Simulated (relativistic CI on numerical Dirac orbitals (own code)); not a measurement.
Ni⁴⁺: relativistic CI calculation

Ni⁴⁺. Computed at this level: Dirac-Coulomb-Breit CI, KLI orbitals optimised for each configuration, model QED (radiative potential, 1s self-energy scaled to tabulated hydrogen-like ionisation energies), valence Slater integrals scaled by 0.7, one configuration in a parametric crystal field (relativistic CI on numerical Dirac orbitals, in-house).

### Input
```
atom Ni  Z=28  charge=4  electrons=24
nucleus A=58  rms_radius_fm=3.7757
hamiltonian dirac-coulomb  breit=on  qed=on  c_scale=1
orbitals kli  potential=per-configuration
slater_scale 0.7
correlation none
mixing on
configurations
  [Ar] 3d6
end
crystal_field D4h 10Dq=31400 Ds=-270 Dt=770
```

The program writes its results to a structured record and prints no log; tables and figures of this report are taken from that record.

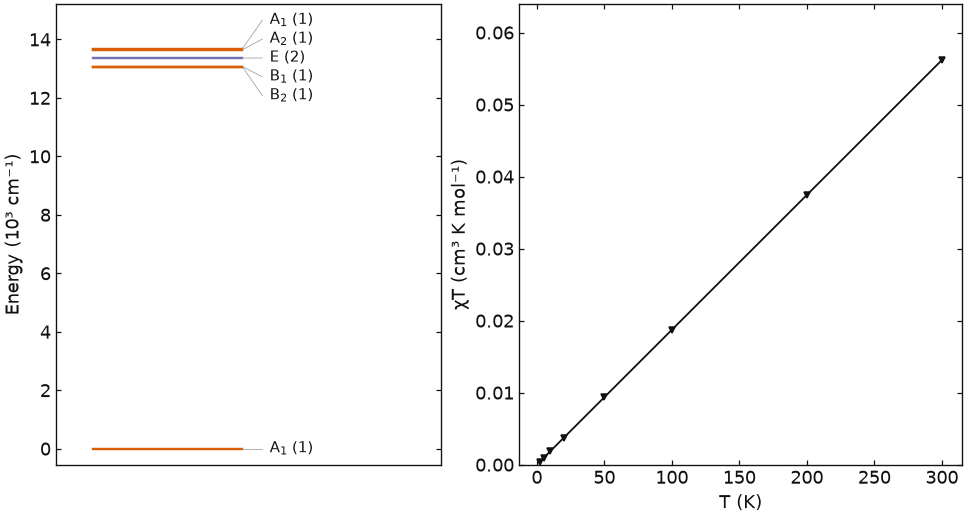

Ni⁴⁺ (3d⁶) in a field of D4h symmetry with 10Dq = 31,400, Ds = −270, Dt = 770 cm⁻¹. Labels give the double-group representation and, in brackets, the degeneracy; the lowest 6 of 160 levels are drawn. One open-shell configuration in a parametric field without covalency; powder susceptibility by Van Vleck's formula. The ground level is A₁, a singlet, with total spin S = 0.03 (from expectation values). The next level lies at 13,100 cm⁻¹ (B₂). The field lowers the ground state by 29,100 cm⁻¹ against the free ion. χT is close to 0 cm³ K mol⁻¹ at 2 K, 0.00936 at 50 K and 0.0562 at 300 K, an effective moment of 0.67 μB at room temperature.

### Results in brief

```tsv
quantity	value
outcome	converged
levels computed	160
hardware	1 CPU thread, shared host
```
